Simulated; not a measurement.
A series of calculations on CH5BO2 and related structures

### Relaxation

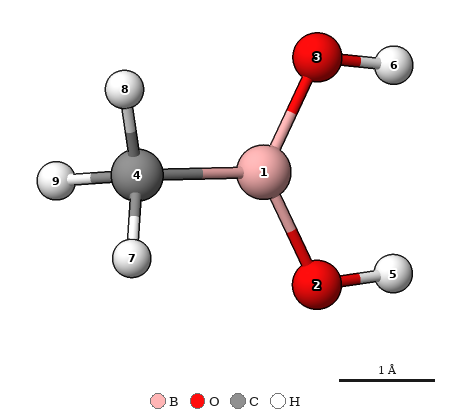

CH₅BO₂, before the relaxation. A ball-and-stick model, seen at a tilt.

It is one of the separated products of a reaction.

Theory: RKS PBE0-D4/def2-TZVP.

Input file:
```yaml
crystal:
  periodic: [false, false, false]
  atoms:
    - {symbol: B, position_ang: [-0.433895, 0.082682, 0.640627]}
    - {symbol: O, position_ang: [0.238942, -1.106536, 0.530484]}
    - {symbol: O, position_ang: [-0.876193, 0.768798, -0.460280]}
    - {symbol: C, position_ang: [-0.720817, 0.662486, 2.067123]}
    - {symbol: H, position_ang: [0.349636, -1.394548, -0.381278]}
    - {symbol: H, position_ang: [-0.671546, 0.324121, -1.289217]}
    - {symbol: H, position_ang: [0.077022, 0.420401, 2.771707]}
    - {symbol: H, position_ang: [-0.871189, 1.742885, 2.048877]}
    - {symbol: H, position_ang: [-1.638596, 0.215122, 2.464307]}
basis:
  gaussian: {orbitals: def2-TZVP}
hamiltonian: {xc: pbe0, dispersion: d4}
relax: {f_tol: 0.005, max_steps: 200}
```

Run as
```bash
dft run in.yaml --threads 8 --pin off --events-out ev --progress --plain --max-ram 19148MiB
```

Where does the relaxation end?

The largest moves after the best rigid fit, 0.059 Å, are those of H5 and H6. Largest moves by element: H 0.059 Å, O 0.011 Å, C 0.005 Å, B 0.005 Å. Bond angles that change, for instance: B1–O3–H6 113.1° → 115.6°. Over 5 geometry steps the energy falls by 0.80 kJ/mol. Largest force component: 0.17 eV/Å at the start, 0.0047 eV/Å at the end. The run took 5 s on 8 threads of Arm Neoverse V2, on a shared host.

The structure at the end:

```xyz
9

B    -0.4310    0.0819    0.6363
O     0.2453   -1.1058    0.5394
O    -0.8828    0.7749   -0.4557
C    -0.7195    0.6605    2.0624
H     0.3773   -1.4365   -0.3517
H    -0.7050    0.3688   -1.3069
H     0.0749    0.4131    2.7688
H    -0.8646    1.7416    2.0448
H    -1.6413    0.2169    2.4548
```

The end point in the same view:

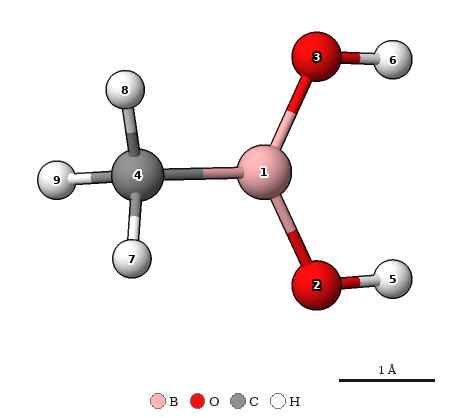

### Relaxation

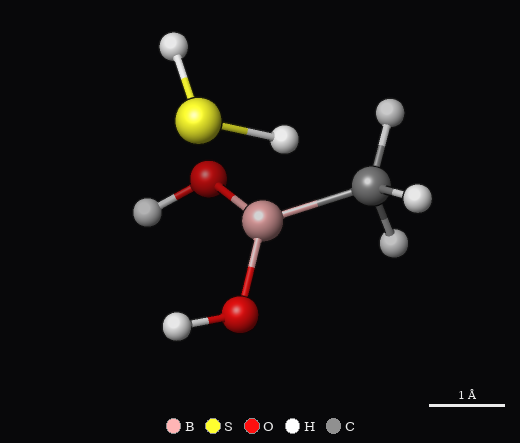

CH$_{7}$BO$_{2}$S (started from a transition state, displaced along its imaginary mode), before the relaxation. Style: ball-and-stick. Shown from a free direction.

Method: RKS PBE0-D4/def2-TZVP.

Input file:
```yaml
crystal:
  periodic: [false, false, false]
  atoms:
    - {symbol: B, position_ang: [-0.437843, -0.210050, 0.053230]}
    - {symbol: S, position_ang: [1.170449, 0.267747, -1.698643]}
    - {symbol: O, position_ang: [-0.118009, -1.562978, 0.314229]}
    - {symbol: O, position_ang: [-1.588606, 0.178696, -0.655571]}
    - {symbol: H, position_ang: [0.854671, 0.610422, -0.408968]}
    - {symbol: C, position_ang: [0.108233, 0.771866, 1.099068]}
    - {symbol: H, position_ang: [1.979699, -0.711493, -1.282237]}
    - {symbol: H, position_ang: [-0.639487, -2.207179, -0.170875]}
    - {symbol: H, position_ang: [-1.713062, -0.087925, -1.561635]}
    - {symbol: H, position_ang: [1.008702, 0.490240, 1.651138]}
    - {symbol: H, position_ang: [0.137583, 1.862906, 0.918132]}
    - {symbol: H, position_ang: [-0.762329, 0.597648, 1.742131]}
basis:
  gaussian: {orbitals: def2-TZVP}
hamiltonian: {xc: pbe0, dispersion: d4}
relax: {f_tol: 0.005, max_steps: 200}
```

Run as
```bash
dft run in.yaml --threads 8 --pin off --events-out ev --progress --plain --max-ram 19148MiB
```

### What does the optimiser find from here?

The largest move after the best rigid fit is that of H5, 2.80 Å. Largest moves by element: H 2.80 Å, S 1.93 Å, C 1.20 Å, O 0.97 Å, B 0.69 Å. Near-neighbour distances that change, for instance: B1–H5 1.599 → 4.125 Å, B1–S2 2.426 → 4.072 Å, B1–O3 1.415 → 1.371 Å, B1–C6 1.535 → 1.566 Å. Among the angles between lasting bonds that change: B1–C6–H12 90.9° → 109.4°, B1–C6–H11 121.9° → 112.1°, B1–O4–H9 120.6° → 113.1°. Among other motions, groups turn about B1–O4 by about 50°. Over 41 accepted moves (49 points after the start) the energy falls by 133.4 kJ/mol. The largest force component goes from 2.4 to 0.0028 eV/Å. The line search rejected the trial steps at points 10, 15, 18, 19, 23, 38, 40, 41 of the run, counted from 0.

Final geometry:

```xyz
12

B    -0.4046    0.1336    0.6511
S     0.9055   -1.1417   -2.9877
O     0.2104   -1.0893    0.5763
O    -0.8587    0.7850   -0.4659
H     1.1829    0.1614   -3.1562
C    -0.6099    0.7945    2.0563
H     2.0481   -1.3479   -2.3128
H     0.2727   -1.4260   -0.3233
H    -0.7063    0.2916   -1.2784
H     0.2033    0.5506    2.7424
H    -0.7131    1.8785    1.9892
H    -1.5304    0.4096    2.5088
```

After the run, drawn alike:

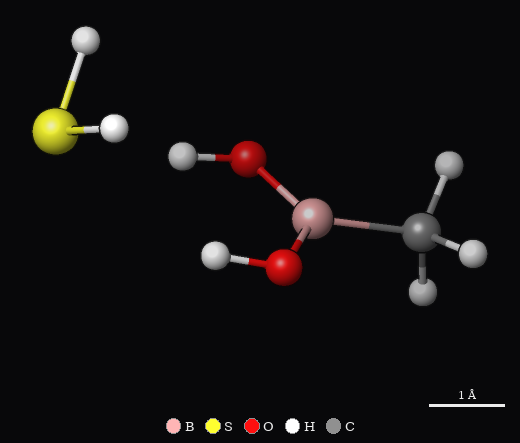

### Reaction

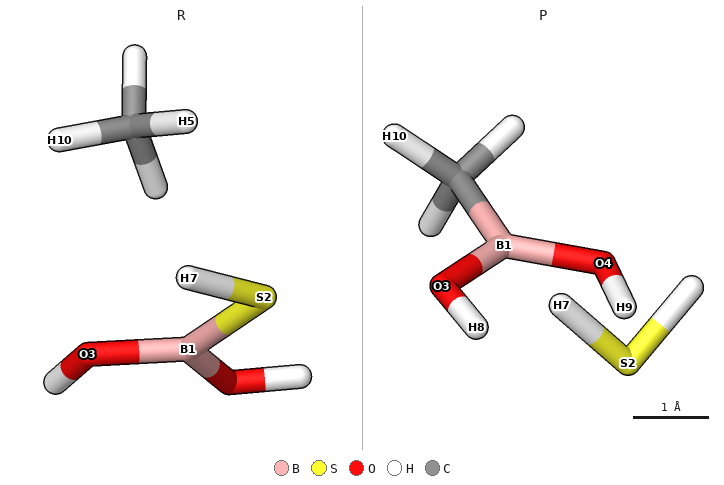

Reactant (R) and product (P) of one elementary step of CH$_{7}$BO$_{2}$S. A stick model, seen from a free direction.

Stationary points at PBE0-D4/def2-TZVP, single-point energies with CCSD(T)/CBS, CCSD(T), CAM-B3LYP-D4, PBE-D4, wB97M-V, PBE-QIDH (def2-TZVPP where no basis is named). The energies are electronic, without zero-point or thermal terms, and both ends are the relaxed geometries reached downhill from the saddle, with any fragments still in contact. CCSD(T)/CBS stands for a frozen-core estimate: MP2 correlation extrapolated from def2-TZVPP and def2-QZVPP, CCSD(T) minus MP2 from the smaller set.

R:
```xyz
12

B    -0.3192   -0.9596   -1.0641
S     0.8722   -0.3048   -2.2839
O     0.0896   -1.8838   -0.1580
O    -1.6160   -0.5361   -1.0510
H     0.8190    1.5197    0.5907
C     0.3042    1.3480    1.5360
H     1.9087   -1.0292   -1.8373
H    -0.6237   -2.1416    0.4339
H    -1.8342    0.1193   -1.7157
H     0.7338    0.4736    2.0244
H     0.4204    2.2199    2.1795
H    -0.7549    1.1745    1.3455
```

P:
```xyz
12

B    -0.3941    0.1392    0.6563
S     0.8560   -1.1646   -2.9934
O     0.2155   -1.0862    0.5803
O    -0.8630    0.7849   -0.4580
H     1.1353    0.1365   -3.1748
C    -0.5758    0.8102    2.0600
H     2.0080   -1.3702   -2.3347
H     0.2629   -1.4291   -0.3179
H    -0.7247    0.2857   -1.2694
H     0.2469    0.5679    2.7352
H    -0.6764    1.8941    1.9873
H    -1.4906    0.4315    2.5290
```

### What is the transition state like, and how high is the barrier?

Counted by bonded pieces, R holds BH₃SO₂ + CH₄ and P holds CH₅BO₂ + H₂S. From R over the saddle to P, bonds form: B1–C6 (3.53 → 1.77 → 1.57 Å), S2–H5 (3.41 → 1.70 → 1.34 Å). Bonds break: B1–S2 (1.83 → 2.19 → 4.07 Å), H5–C6 (1.09 → 1.38 → 5.55 Å). The saddle has one imaginary mode, 1031i cm⁻¹. The end P keeps a soft imaginary mode of 51i cm⁻¹, so it isn't quite a minimum. With CCSD(T)/CBS the barrier is 255.0 kJ/mol from R and 199.5 kJ/mol from P, and P lies 55.5 kJ/mol above R.

```tsv
level	barrier from R (kJ/mol)	barrier from P (kJ/mol)	P less R (kJ/mol)
CCSD(T)/CBS	255.0	199.5	55.5
CCSD(T)	257.1	202.2	54.9
CAM-B3LYP-D4	260.4	207.0	53.4
PBE-D4	215.0	158.9	56.1
wB97M-V	250.7	196.5	54.2
PBE-QIDH	245.0	187.1	57.8
```

Against CCSD(T)/CBS, CCSD(T) comes closest on the barrier from R (+2.0 kJ/mol) and PBE-D4 misses most (−40.1 kJ/mol).

Saddle geometry:

```xyz
12

B    -0.3589   -0.2804   -0.1662
S     1.0920    0.1802   -1.7337
O    -0.1167   -1.5567    0.3195
O    -1.5821    0.1755   -0.6510
H     0.7226    0.6519   -0.1428
C     0.1690    0.8274    1.1041
H     1.9837   -0.7201   -1.2921
H    -0.6265   -2.2179   -0.1531
H    -1.7302   -0.0498   -1.5710
H     1.0327    0.5157    1.6885
H     0.1535    1.9060    0.9431
H    -0.7392    0.5680    1.6547
```

The saddle point in the same view, with dashed sticks for the bonds that form or break:

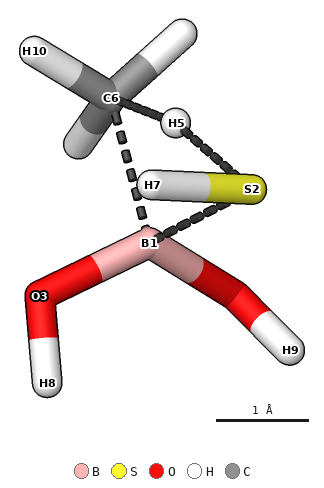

Limits of the set-up: the start holds two separate molecules, 3.1 Å apart at their closest, whose relative position is a soft coordinate.
